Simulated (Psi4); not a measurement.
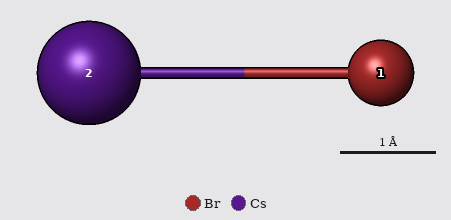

Figure 1. The structure (ball-and-stick view, seen at a tilt; atoms are numbered from 1 in the order of the input). Sticks mark near contacts. Bond lengths as drawn: Br–Cs 3.07 Å.

**CsBr: field calculation**

System: CsBr.
Method: wB97X-V/def2-SVP, UKS, core potentials def2, in an applied electric field (Psi4 1.11).

Input file (calc.in)
```
memory 1.6 GB

molecule m {
  0 1
  Br     0.000000     0.000000     0.000000
  Cs     0.000000     0.000000     3.072251
  symmetry c1
  no_reorient
  no_com
}

set reference uks
set scf_type direct
set perturb_h true
set perturb_with dipole
set perturb_dipole [0.0, 0.02, 0.0]

energy("wb97x-v/def2-SVP")
```

Hardware: 1 thread of AMD EPYC (Zen 5), 16 GiB of memory available, shared host.

Command:
```bash
psi4 -n 1 calc.in calc.out
```

What the program printed
```
Psi4 1.11 release

   => Loading Basis Set <=

    Name: DEF2-SVP
    Role: ORBITAL
    Keyword: BASIS

    !!!  WARNING: ECP capability is in beta. Please check occupations closely.  !!!

         ---------------------------------------------------------
                                   SCF
                              UKS Reference
                        1 Threads,   1525 MiB Core
         ---------------------------------------------------------

  ==> Geometry <==

    Molecular point group: c1
    Full point group: C_inf_v

    Geometry (in Angstrom), charge = 0, multiplicity = 1:

       Center              X                  Y                   Z               Mass
    ------------   -----------------  -----------------  -----------------  -----------------
         BR           0.000000000000     0.000000000000     0.000000000000    78.918337600000
         CS           0.000000000000     0.000000000000     3.072251000000   132.905451961000

  Running in c1 symmetry.

  Rotational constants: A = ************  B =      0.01344  C =      0.01344 [cm^-1]
  Rotational constants: A = ************  B =    402.86637  C =    402.86637 [MHz]
  Nuclear repulsion =   54.256901978728301

  Charge       = 0
  Multiplicity = 1
  Electrons    = 44
  Nalpha       = 22
  Nbeta        = 22

  ==> Algorithm <==

  SCF Algorithm Type is DIRECT.
  DIIS enabled.
  MOM disabled.
  Fractional occupation disabled.
  Guess Type is SAD.
  Energy threshold   = 1.00e-06
  Density threshold  = 1.00e-06
  Integral threshold = 1.00e-12

  ==> Primary Basis <==

  Basis Set: DEF2-SVP
    Blend: DEF2-SVP
    Number of shells: 22
    Number of basis functions: 56
    Number of Cartesian functions: 61
    Spherical Harmonics?: true
    Max angular momentum: 2

  Core potential: DEF2-SVP
    Number of shells: 4
    Number of ECP primitives: 10
    Number of ECP core electrons: 46
    Max angular momentum: 3

  ==> DFT Potential <==

   => LibXC <=

    Version 7.1.2

   => Composite Functional: WB97X-V <=

    wB97X-V Hyb-GGA Exchange-Correlation Functional

    Deriv               =              1
    GGA                 =           TRUE
    Meta                =          FALSE

    Exchange Hybrid     =           TRUE
    MP2 Hybrid          =          FALSE

   => Exchange-Correlation Functionals <=

    1.0000   wB97X-V range-separated functional

   => Exact (HF) Exchange <=

    0.8330            HF,LR [omega = 0.3000]
    0.1670               HF

   => LibXC Density Thresholds  <==

    XC_HYB_GGA_XC_WB97X_V:  1.00E-14

   => VV10 Non-Local Parameters <=

    VV10 B              =     6.0000E+00
    VV10 C              =     1.0000E-02

   => Molecular Quadrature <=

    Radial Scheme          =       TREUTLER
    Pruning Scheme         =           NONE
    Nuclear Scheme         =       TREUTLER

    Blocking Scheme        =         OCTREE
    BS radius alpha        =              1
    Pruning alpha          =              1
    Radial Points          =             75
    Spherical Points       =            302
    Total Points           =          43628
    Total Blocks           =            466
    Max Points             =            256
    Max Functions          =             56
    Weights Tolerance      =       1.00E-15

   => Loading Basis Set <=

    Name: (DEF2-SVP AUX)
    Role: JKFIT
    Keyword: DF_BASIS_SCF

  Starting with a DF guess...

  ==> Integral Setup <==

  DFHelper Memory: AOs need 0.029 GiB; user supplied 1.067 GiB.
  SCF_SUBTYPE=INCORE selected. In-core MEM_DF algorithm will be used.
  Using in-core AOs.

  ==> MemDFJK: Density-Fitted J/K Matrices <==

    J tasked:                   Yes
    K tasked:                   Yes
    wK tasked:                  Yes
    Omega:                3.000E-01
    Memory [MiB]:              1092
    Algorithm:                 Core
    Schwarz Cutoff:           1E-12
    Mask sparsity (%):       0.8291
    Fitting Condition:        1E-10

   => Auxiliary Basis Set <=

  Basis Set: (DEF2-SVP AUX)
    Blend: DEF2-UNIVERSAL-JKFIT
    Number of shells: 94
    Number of basis functions: 396
    Number of Cartesian functions: 542
    Spherical Harmonics?: true
    Max angular momentum: 5

  Cached 100.0% of DFT collocation blocks in 0.051 [GiB].

  Perturbing V by 0.020000 mu(y).
  Minimum eigenvalue in the overlap matrix is 2.9663108291E-02.
  Reciprocal condition number of the overlap matrix is 9.2388221640E-03.
    Using symmetric orthogonalization.

  ==> Pre-Iterations <==

  SCF Guess: Superposition of Atomic Densities via on-the-fly atomic UHF (no occupation information).

   -------------------------
    Irrep   Nso     Nmo
   -------------------------
     A         56      56
   -------------------------
    Total      56      56
   -------------------------

  ==> Iterations <==

                           Total Energy        Delta E     RMS |[F,P]|

   @DF-UKS iter SAD: -2591.66868081780967   -2.59167e+03   0.00000e+00
   @DF-UKS iter   1: -2593.48732447551311   -1.81864e+00   2.40917e-02 DIIS/ADIIS
   @DF-UKS iter   2: -2593.54405106496642   -5.67266e-02   2.16519e-02 DIIS/ADIIS
   @DF-UKS iter   3: -2593.84069104768741   -2.96640e-01   1.00477e-03 DIIS/ADIIS
   @DF-UKS iter   4: -2593.84334400369926   -2.65296e-03   3.12066e-04 DIIS/ADIIS
   @DF-UKS iter   5: -2593.84369805432425   -3.54051e-04   5.74273e-05 DIIS
   @DF-UKS iter   6: -2593.84376305431033   -6.50000e-05   2.56502e-05 DIIS
   @DF-UKS iter   7: -2593.84377590336226   -1.28491e-05   9.02023e-06 DIIS
   @DF-UKS iter   8: -2593.84377767011529   -1.76675e-06   2.21314e-06 DIIS
   @DF-UKS iter   9: -2593.84377775474604   -8.46308e-08   4.27928e-07 DIIS

  DF guess converged.

  ==> DirectJK: Integral-Direct J/K Matrices <==

    J tasked:                  Yes
    K tasked:                  Yes
    wK tasked:                 Yes
    Omega:               3.000E-01
    Integrals threads:           1
    Screening Type:           CSAM
    Screening Cutoff:        1E-12
    Incremental Fock:           No

   @UKS iter  10: -2593.84377506387682   -2.59384e+03   1.09557e-06 DIIS
   @UKS iter  11: -2593.84377506952251   -5.64569e-09   2.39802e-07 DIIS
  Energy and wave function converged.

  ==> Post-Iterations <==

   Electrons on quadrature grid:
      Nalpha   =   21.9999941845 ; deviation = -5.816e-06
      Nbeta    =   21.9999941845 ; deviation = -5.816e-06
      Ntotal   =   43.9999883689 ; deviation = -1.163e-05

   @Spin Contamination Metric:  -2.486899575E-14
   @S^2 Expected:                0.000000000E+00
   @S^2 Observed:               -2.486899575E-14
   @S   Expected:                0.000000000E+00
   @S   Observed:                0.000000000E+00

    Orbital Energies [Eh]
    ---------------------

    Alpha Occupied:

       1A   -482.453470     2A    -62.361622     3A    -56.181807
       4A    -56.181570     5A    -56.181535     6A     -8.657714
       7A     -6.483463     8A     -6.482929     9A     -6.482661
      10A     -2.606558    11A     -2.606499    12A     -2.606274
      13A     -2.605874    14A     -2.605843    15A     -1.198717
      16A     -0.760440    17A     -0.651224    18A     -0.651204
      19A     -0.639603    20A     -0.293896    21A     -0.290242
      22A     -0.289775

    Alpha Virtual:

      23A     -0.095124    24A     -0.011916    25A     -0.000009
      26A      0.041074    27A      0.061062    28A      0.089298
      29A      0.089827    30A      0.115913    31A      0.133815
      32A      0.153946    33A      0.214736    34A      0.217226
      35A      0.217434    36A      0.220860    37A      0.234593
      38A      0.340846    39A      0.351241    40A      0.428078
      41A      0.543560    42A      0.657608    43A      0.748957
      44A      0.748989    45A      0.765293    46A      0.765727
      47A      0.786873    48A      0.876254    49A      0.877200
      50A      1.080561    51A      3.662821    52A      3.662824
      53A      3.675979    54A      3.676709    55A      3.738420
      56A     19.976706

    Beta Occupied:

       1A   -482.453470     2A    -62.361622     3A    -56.181807
       4A    -56.181570     5A    -56.181535     6A     -8.657714
       7A     -6.483463     8A     -6.482929     9A     -6.482661
      10A     -2.606558    11A     -2.606499    12A     -2.606274
      13A     -2.605874    14A     -2.605843    15A     -1.198717
      16A     -0.760440    17A     -0.651224    18A     -0.651204
      19A     -0.639603    20A     -0.293896    21A     -0.290242
      22A     -0.289775

    Beta Virtual:

      23A     -0.095124    24A     -0.011916    25A     -0.000009
      26A      0.041074    27A      0.061062    28A      0.089298
      29A      0.089827    30A      0.115913    31A      0.133815
      32A      0.153946    33A      0.214736    34A      0.217226
      35A      0.217434    36A      0.220860    37A      0.234593
      38A      0.340846    39A      0.351241    40A      0.428078
      41A      0.543560    42A      0.657608    43A      0.748957
      44A      0.748989    45A      0.765293    46A      0.765727
      47A      0.786873    48A      0.876254    49A      0.877200
      50A      1.080561    51A      3.662821    52A      3.662824
      53A      3.675979    54A      3.676709    55A      3.738420
      56A     19.976706

    Final Occupation by Irrep:
              A
    DOCC [    22 ]
    SOCC [     0 ]
    NA   [    22 ]
    NB   [    22 ]

  @UKS Final Energy: -2593.84377506952251

   => Energetics <=

    Nuclear Repulsion Energy =             54.2569019787283011
    One-Electron Energy =               -3728.0667573634323162
    Two-Electron Energy =                1153.0081585872230789
    DFT Exchange-Correlation Energy =     -73.2230165614950153
    Empirical Dispersion Energy =           0.0000000000000000
    VV10 Nonlocal Energy =                  0.1809382894535609
    Total Energy =                      -2593.8437750695225077

  UHF NO Occupations:
  HONO-2 :   20  A 2.0000000
  HONO-1 :   21  A 2.0000000
  HONO-0 :   22  A 2.0000000
  LUNO+0 :   23  A 0.0000000
  LUNO+1 :   24  A 0.0000000
  LUNO+2 :   25  A 0.0000000
  LUNO+3 :   26  A 0.0000000

Computation Completed

Properties will be evaluated at   0.000000,   0.000000,   0.000000 [a0]

Properties computed using the SCF density matrix

 Multipole Moments:

 ------------------------------------------------------------------------------------
     Multipole            Electronic (a.u.)      Nuclear  (a.u.)        Total (a.u.)
 ------------------------------------------------------------------------------------

 L = 1.  Multiply by 2.5417464519 to convert [e a0] to [Debye]
 Dipole X            :          0.0000000            0.0000000            0.0000000
 Dipole Y            :         -0.8325769            0.0000000           -0.8325769
 Dipole Z            :        -47.9961169           52.2514168            4.2552999
 Magnitude           :                                                    4.3359845

 ------------------------------------------------------------------------------------

	total time  =          5 seconds =       0.08 minutes

    Psi4 run time: 0:00:04.66
```

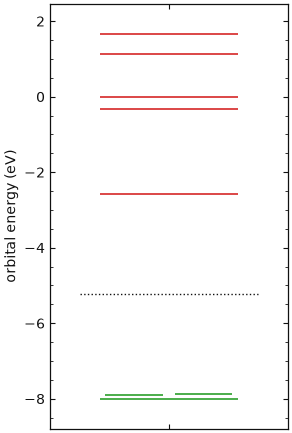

Figure 2. Orbital energies near the frontier; the dotted line parts filled from empty levels, and levels within 0.02 eV of each other stand side by side. Highest filled −7.89 eV, lowest empty −2.59 eV, 5.30 eV apart.

Summary

```tsv
quantity	value
outcome	converged
total energy	−2593.843775 hartree
basis functions	56
HOMO	−7.89 eV
LUMO	−2.59 eV
dipole moment	11.02 D
wall time	5.4 s
peak memory	0.29 GiB
```
